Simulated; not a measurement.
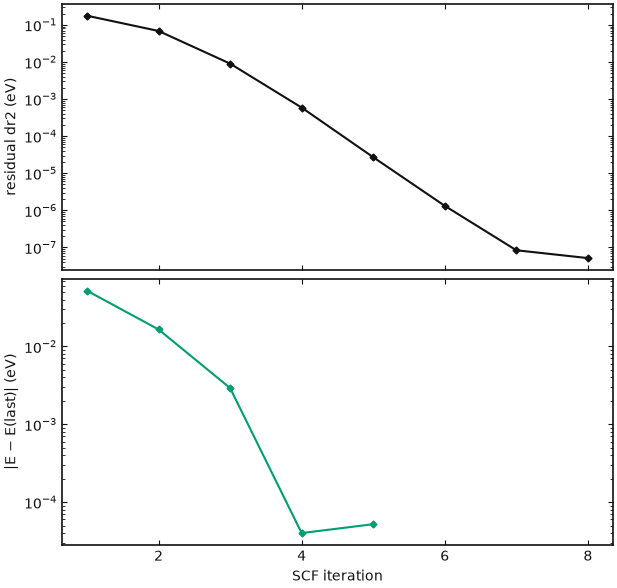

The plot shows the SCF iterations of a calculation: density residual dr2, distance of the Harris–Foulkes energy from its last value. Energy differences below 3 × 10⁻⁶ eV aren't drawn. The starting density is a sum of atomic densities corrected by a trained network.

LuAg (2 atoms in the cell), run with an electronic-structure code.

```
crystal:
  lattice:
    - [3.5674264079, 0.0, 0.0]
    - [0.0, 3.5674264079, 0.0]
    - [0.0, 0.0, 3.5674264079]
  atoms:
    - { symbol: Lu, position: [0.0, 0.0, 0.0] }
    - { symbol: Ag, position: [0.5, 0.5, 0.5] }
basis:
  ecutwfc: 420
  ecutrho_ratio: 4
kpoints:
  mp_grid: { grid: [10, 10, 10] }
hamiltonian:
  xc: pbe
scf:
  occupations: { method: fermi_dirac, width: 1.0 }
  max_iter: 100
output:
  forces: true
  stress: true
```

Run as:
```bash
dft run input.yaml --threads 2 --pin off --max-ram 2662MiB --backend cpu --events-out ev --progress --plain --runs-dir out
```

Q: Was self-consistency reached?

A: The run converged; it took 8 iterations. The residual falls at every step. From the first spectrum the program read the system as a metal and chose the Kerker preconditioner.

Q: Is anything amiss with this input?

A: The input holds a fault (a smearing of electronvolts). The SCF closed all the same, which doesn't make the results meaningful for the real system.

Run time: the run behind this (2 atoms in its input) took 2.9 s (wall time) on 2 threads of Arm Neoverse V1, with a peak memory of 0.37 GiB. The host was shared with other jobs. The program was a development build.
